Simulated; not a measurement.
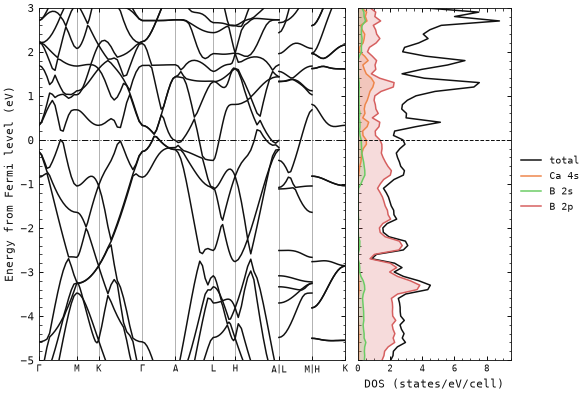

Band structure and density of states. Energies are counted from the Fermi level. The partial curves are projected on Löwdin-orthogonalised atomic shells; they sum to less than the total at higher energies, where shells without a projector contribute.

Structure: CaB3, space group P6/mmm, 8 atoms in the cell; a = 4.90 Å, b = 4.90 Å, c = 4.85 Å, α = 90.00°, β = 90.00°, γ = 120.00°.

Computed with an electronic-structure code: DFT PBE, scalar-relativistic, plane waves, PAW, no spin polarisation, 12×12×8 k mesh, 420 eV cutoff.

> Is there a gap at the Fermi level?

A metal: bands cross the Fermi level along this path.

> What is the density of states at the Fermi level?

The density of states at the Fermi level is about 2.6 per eV and cell (mean within 0.25 eV), or 0.32 per atom.

The structure is an invented one, so it need not be a known or stable phase.

Run time: the PBE single point behind this (8 atoms in its input) took 80 s of wall time on one thread of Arm Neoverse V2, with a peak memory of 0.62 GiB. The host was shared with other jobs. The program was a development build.
